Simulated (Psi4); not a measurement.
**Energy and gradient calculation, with input and output: CuNH2**

- system: CuNH2
- method: HF/def2-TZVP, RHF (Psi4 1.11)

The geometry comes from this level: PBE0-D4/def2-TZVP.

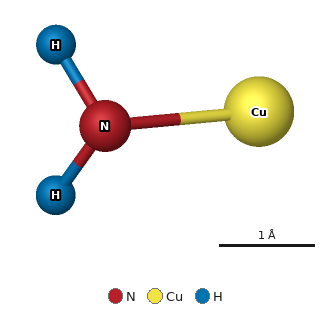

The input geometry (ball-and-stick view, seen at a tilt). Sticks mark near contacts.

**Input (cuh2n.in)**
```
memory 1600 MB

molecule m {
  N     -0.277300     0.250900     0.117500
  Cu     1.383600    -0.301600     0.652600
  H     -0.862400    -0.581500     0.055500
  H     -0.188400     0.571900    -0.845900
  units angstrom
  symmetry c1
}

set globals {
  basis def2-TZVP
  scf_type df
  guess core
}

gradient("hf")
print_variables()
```

Hardware: 1 thread of Intel Xeon (Sapphire Rapids), 16 GiB of memory available, shared host.

Run as:
```bash
psi4 cuh2n.in cuh2n.out -n 1
```

**Output**
```
Psi4 1.11 release

gradient() will perform analytic gradient computation.

   => Loading Basis Set <=

    Name: DEF2-TZVP
    Role: ORBITAL
    Keyword: BASIS

         ---------------------------------------------------------
                                   SCF
                              RHF Reference
                        1 Threads,   1525 MiB Core
         ---------------------------------------------------------

  ==> Geometry <==

    Molecular point group: c1
    Full point group: C1

    Geometry (in Angstrom), charge = 0, multiplicity = 1:

       Center              X                  Y                   Z               Mass
    ------------   -----------------  -----------------  -----------------  -----------------
         N           -1.317566779321     0.446925326116    -0.413437590722    14.003074004430
         CU           0.343333220679    -0.105574673884     0.121662409278    62.929597720000
         H           -1.902666779321    -0.385474673884    -0.475437590722     1.007825032230
         H           -1.228666779321     0.767925326116    -1.376837590722     1.007825032230

  Running in c1 symmetry.

  Rotational constants: A =      9.28570  B =      0.37218  C =      0.36571 [cm^-1]
  Rotational constants: A = 278378.42078  B =  11157.72144  C =  10963.59142 [MHz]
  Nuclear repulsion =   79.397725323578655

  Charge       = 0
  Multiplicity = 1
  Electrons    = 38
  Nalpha       = 19
  Nbeta        = 19

  ==> Algorithm <==

  SCF Algorithm Type is DF.
  DIIS enabled.
  MOM disabled.
  Fractional occupation disabled.
  Guess Type is CORE.
  Energy threshold   = 1.00e-08
  Density threshold  = 1.00e-08
  Integral threshold = 1.00e-12

  ==> Primary Basis <==

  Basis Set: DEF2-TZVP
    Blend: DEF2-TZVP
    Number of shells: 34
    Number of basis functions: 88
    Number of Cartesian functions: 100
    Spherical Harmonics?: true
    Max angular momentum: 3

   => Loading Basis Set <=

    Name: (DEF2-TZVP AUX)
    Role: JKFIT
    Keyword: DF_BASIS_SCF

  ==> Integral Setup <==

  DFHelper Memory: AOs need 0.025 GiB; user supplied 1.118 GiB.
  SCF_SUBTYPE=INCORE selected. In-core MEM_DF algorithm will be used.
  Using in-core AOs.

  ==> MemDFJK: Density-Fitted J/K Matrices <==

    J tasked:                   Yes
    K tasked:                   Yes
    wK tasked:                   No
    Memory [MiB]:              1144
    Algorithm:                 Core
    Schwarz Cutoff:           1E-12
    Mask sparsity (%):       0.2583
    Fitting Condition:        1E-10

   => Auxiliary Basis Set <=

  Basis Set: (DEF2-TZVP AUX)
    Blend: DEF2-UNIVERSAL-JKFIT
    Number of shells: 95
    Number of basis functions: 377
    Number of Cartesian functions: 510
    Spherical Harmonics?: true
    Max angular momentum: 6

  Minimum eigenvalue in the overlap matrix is 3.4866785370E-03.
  Reciprocal condition number of the overlap matrix is 5.7759094947E-04.
    Using symmetric orthogonalization.

  ==> Pre-Iterations <==

  SCF Guess: Core (One-Electron) Hamiltonian.

   -------------------------------------------------------
    Irrep   Nso     Nmo     Nalpha   Nbeta   Ndocc  Nsocc
   -------------------------------------------------------
     A         88      88      19      19      19       0
   -------------------------------------------------------
    Total      88      88      19      19      19       0
   -------------------------------------------------------

  ==> Iterations <==

                           Total Energy        Delta E     RMS |[F,P]|

   @DF-RHF iter   1: -1579.08727524371602   -1.57909e+03   1.09921e-01 ADIIS
   @DF-RHF iter   2: -1488.66353452593876    9.04237e+01   1.34526e-01 ADIIS
   @DF-RHF iter   3: -1684.78471237452368   -1.96121e+02   3.41189e-02 ADIIS/DIIS
   @DF-RHF iter   4: -1636.04149427114976    4.87432e+01   9.40489e-02 ADIIS/DIIS
   @DF-RHF iter   5: -1691.32689912973501   -5.52854e+01   4.50434e-02 ADIIS/DIIS
   @DF-RHF iter   6: -1691.43644502718485   -1.09546e-01   4.12036e-02 ADIIS/DIIS
   @DF-RHF iter   7: -1694.45926312325309   -3.02282e+00   5.63363e-03 ADIIS/DIIS
   @DF-RHF iter   8: -1694.52500329764257   -6.57402e-02   9.43819e-04 ADIIS/DIIS
   @DF-RHF iter   9: -1694.52932265589175   -4.31936e-03   9.97463e-04 ADIIS/DIIS
   @DF-RHF iter  10: -1694.53078931030836   -1.46665e-03   4.06621e-04 ADIIS/DIIS
   @DF-RHF iter  11: -1694.53121810912580   -4.28799e-04   6.94462e-05 DIIS
   @DF-RHF iter  12: -1694.53122837854016   -1.02694e-05   1.35119e-05 DIIS
   @DF-RHF iter  13: -1694.53123136004456   -2.98150e-06   7.06263e-06 DIIS
   @DF-RHF iter  14: -1694.53123199297920   -6.32935e-07   2.98255e-06 DIIS
   @DF-RHF iter  15: -1694.53123214132165   -1.48342e-07   1.29268e-06 DIIS
   @DF-RHF iter  16: -1694.53123217604707   -3.47254e-08   4.69666e-07 DIIS
   @DF-RHF iter  17: -1694.53123217949860   -3.45153e-09   1.53858e-07 DIIS
   @DF-RHF iter  18: -1694.53123217978828   -2.89674e-10   3.67920e-08 DIIS
   @DF-RHF iter  19: -1694.53123217982238   -3.41061e-11   1.28282e-08 DIIS
   @DF-RHF iter  20: -1694.53123217982511   -2.72848e-12   6.60473e-09 DIIS
  Energy and wave function converged.

  ==> Post-Iterations <==

    Orbital Energies [Eh]
    ---------------------

    Doubly Occupied:

       1A   -328.804013     2A    -40.836506     3A    -35.635931
       4A    -35.635463     5A    -35.632856     6A    -15.468091
       7A     -5.027597     8A     -3.341502     9A     -3.338209
      10A     -3.337407    11A     -1.029623    12A     -0.569055
      13A     -0.524355    14A     -0.504967    15A     -0.502731
      16A     -0.502687    17A     -0.487726    18A     -0.389590
      19A     -0.316402

    Virtual:

      20A      0.014900    21A      0.169936    22A      0.205853
      23A      0.216063    24A      0.228696    25A      0.243308
      26A      0.250018    27A      0.261845    28A      0.270095
      29A      0.335488    30A      0.340173    31A      0.546119
      32A      0.591875    33A      0.592022    34A      0.657114
      35A      0.747005    36A      0.782086    37A      0.808970
      38A      1.065463    39A      1.081311    40A      1.096468
      41A      1.099493    42A      1.294818    43A      1.418187
      44A      1.463680    45A      1.566627    46A      1.574965
      47A      1.630211    48A      2.036854    49A      2.230989
      50A      2.274675    51A      2.285225    52A      2.390645
      53A      2.428067    54A      2.499020    55A      2.616771
      56A      2.663153    57A      2.708150    58A      2.911260
      59A      2.919920    60A      3.069205    61A      3.331019
      62A      3.511435    63A      3.651005    64A      4.133465
      65A      4.214533    66A      4.220981    67A      4.235754
      68A      4.241463    69A      4.409299    70A      4.638588
      71A      4.758770    72A      4.769987    73A      4.877901
      74A      5.122782    75A      5.168180    76A      5.194906
      77A      5.364942    78A      5.524307    79A      5.856389
      80A      6.093590    81A      6.334296    82A      6.334310
      83A      6.337417    84A      6.341485    85A      6.389252
      86A      6.396649    87A      6.594501    88A     32.920840

    Final Occupation by Irrep:
              A
    DOCC [    19 ]
    NA   [    19 ]
    NB   [    19 ]

  @DF-RHF Final Energy: -1694.53123217982511

   => Energetics <=

    Nuclear Repulsion Energy =             79.3977253235786549
    One-Electron Energy =               -2524.0884916193549543
    Two-Electron Energy =                 750.1595341159512600
    Total Energy =                      -1694.5312321798251105

Computation Completed

Properties will be evaluated at   0.000000,   0.000000,   0.000000 [a0]

Properties computed using the SCF density matrix

 Multipole Moments:

 ------------------------------------------------------------------------------------
     Multipole            Electronic (a.u.)      Nuclear  (a.u.)        Total (a.u.)
 ------------------------------------------------------------------------------------

 L = 1.  Multiply by 2.5417464519 to convert [e a0] to [Debye]
 Dipole X            :          6.2076745           -4.5308784            1.6767960
 Dipole Y            :         -1.6909562            0.8489829           -0.8419734
 Dipole Z            :          2.4785469           -2.3019292            0.1766178
 Magnitude           :                                                    1.8846108

 ------------------------------------------------------------------------------------

	total time  =          1 seconds =       0.02 minutes

         ------------------------------------------------------------
                                   SCF GRAD
         ------------------------------------------------------------

  ==> Geometry <==

    Molecular point group: c1
    Full point group: C1

    Geometry (in Angstrom), charge = 0, multiplicity = 1:

       Center              X                  Y                   Z               Mass
    ------------   -----------------  -----------------  -----------------  -----------------
         N           -1.317566779321     0.446925326116    -0.413437590722    14.003074004430
         CU           0.343333220679    -0.105574673884     0.121662409278    62.929597720000
         H           -1.902666779321    -0.385474673884    -0.475437590722     1.007825032230
         H           -1.228666779321     0.767925326116    -1.376837590722     1.007825032230

  Nuclear repulsion =   79.397725323578655

  ==> Basis Set <==

  Basis Set: DEF2-TZVP
    Blend: DEF2-TZVP
    Number of shells: 34
    Number of basis functions: 88
    Number of Cartesian functions: 100
    Spherical Harmonics?: true
    Max angular momentum: 3

  ==> DFJKGrad: Density-Fitted SCF Gradients <==

    Gradient:                    1
    J tasked:                  Yes
    K tasked:                  Yes
    wK tasked:                  No
    Integrals threads:           1
    Memory [MiB]:             1144
    Schwarz Cutoff:          1E-12
    Fitting Condition:       1E-10

   => Auxiliary Basis Set <=

  Basis Set: (DEF2-TZVP AUX)
    Blend: DEF2-UNIVERSAL-JKFIT
    Number of shells: 95
    Number of basis functions: 377
    Number of Cartesian functions: 510
    Spherical Harmonics?: true
    Max angular momentum: 6

  -Total Gradient:
     Atom            X                  Y                   Z
    ------   -----------------  -----------------  -----------------
       1        0.022083972282     0.004312093313     0.022035157714
       2       -0.024330628226     0.006179223148    -0.010285699620
       3       -0.003316290384    -0.012846333865     0.000066841859
       4        0.005562946329     0.002355017397    -0.011816299951

	total time  =          0 seconds =       0.00 minutes

  Variable Map:
  ----------------------------------------------------------------------------
  "CURRENT ENERGY"           =>   -1694.531232179825
  "CURRENT REFERENCE ENERGY" =>   -1694.531232179825
  "DD SOLVATION ENERGY"      =>       0.000000000000
  "HF KINETIC ENERGY"        =>    1694.555981195771
  "HF POTENTIAL ENERGY"      =>   -3389.087213375596
  "HF TOTAL ENERGY"          =>   -1694.531232179825
  "HF VIRIAL RATIO"          =>       1.999985394985
  "NUCLEAR REPULSION ENERGY" =>      79.397725323579
  "ONE-ELECTRON ENERGY"      =>   -2524.088491619355
  "PCM POLARIZATION ENERGY"  =>       0.000000000000
  "PE ENERGY"                =>       0.000000000000
  "SCF ITERATION ENERGY"     =>   -1694.531232179825
  "SCF ITERATIONS"           =>      20.000000000000
  "SCF TOTAL ENERGY"         =>   -1694.531232179825
  "TWO-ELECTRON ENERGY"      =>     750.159534115951

  Array Variable Map:
  ----------------------------------------------------------------------------
  "CURRENT DIPOLE"           =>       1.676796030459 ... 0.176617769530 1 by 3
  "CURRENT GRADIENT"         =>       0.022083972282 ... -0.011816299951 4 by 3
  "HF TOTAL GRADIENT"        =>       0.022083972282 ... -0.011816299951 4 by 3
  "SCF DIPOLE"               =>       1.676796030459 ... 0.176617769530 1 by 3
  "SCF TOTAL ENERGIES"       =>   -1579.087275243716 ... -1694.531232179825 1 by 20
  "SCF TOTAL GRADIENT"       =>       0.022083972282 ... -0.011816299951 4 by 3

    Psi4 run time: 0:00:01.77
```

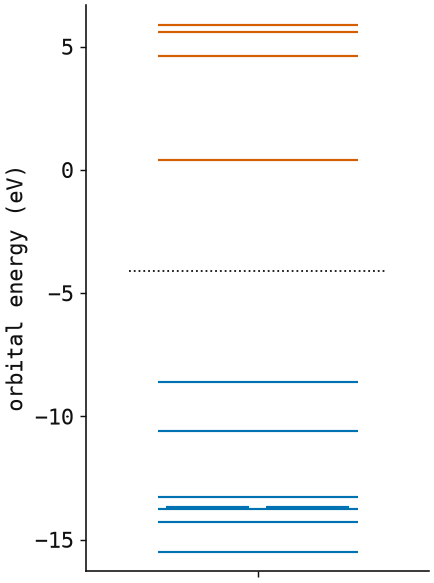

Orbital energies near the frontier; the dotted line parts filled from empty levels, and levels within 0.02 eV of each other stand side by side. Highest filled −8.61 eV, lowest empty 0.41 eV, 9.02 eV apart.

**Results in brief**

- outcome: converged
- total energy: −1694.531232 hartree
- basis functions: 88
- largest force: 1.619 eV/Å
- HOMO: −8.61 eV
- LUMO: 0.41 eV
- dipole moment: 4.79 D
- wall time: 3.3 s
- peak memory: 0.26 GiB
